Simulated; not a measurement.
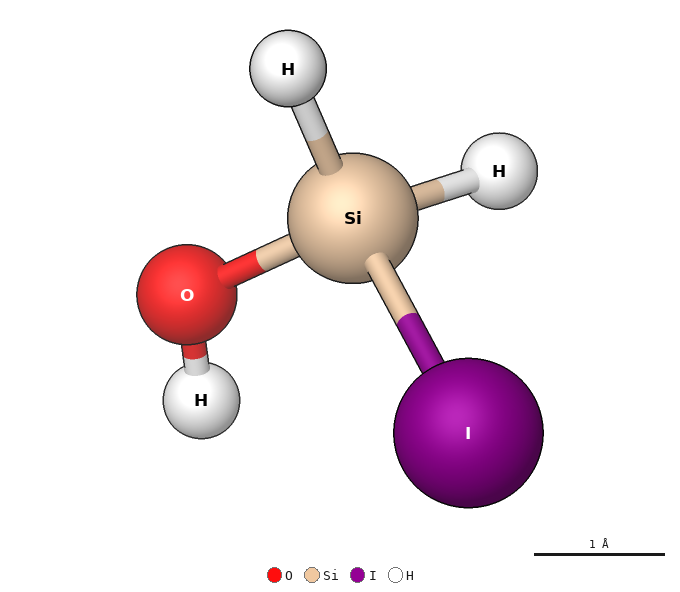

Source: calculation with the program.

Ball-and-stick drawing of a structure. Every bond is drawn as one stick, whatever its order.

Description:

Formula H₃IOSi. Its SMILES string is `O[SiH2]I`. It has no ring. Among its groups: Si–H bond, Si–O bond. The point group is C1. Coordination: 1 O bent; 1 Si tetrahedral.

Run time: the PBE0-D4/def2-TZVP relaxation behind this (6 atoms in its input) took 1.9 min of wall time on 2 threads of AMD EPYC. The host was shared with other jobs. The program was a development build.
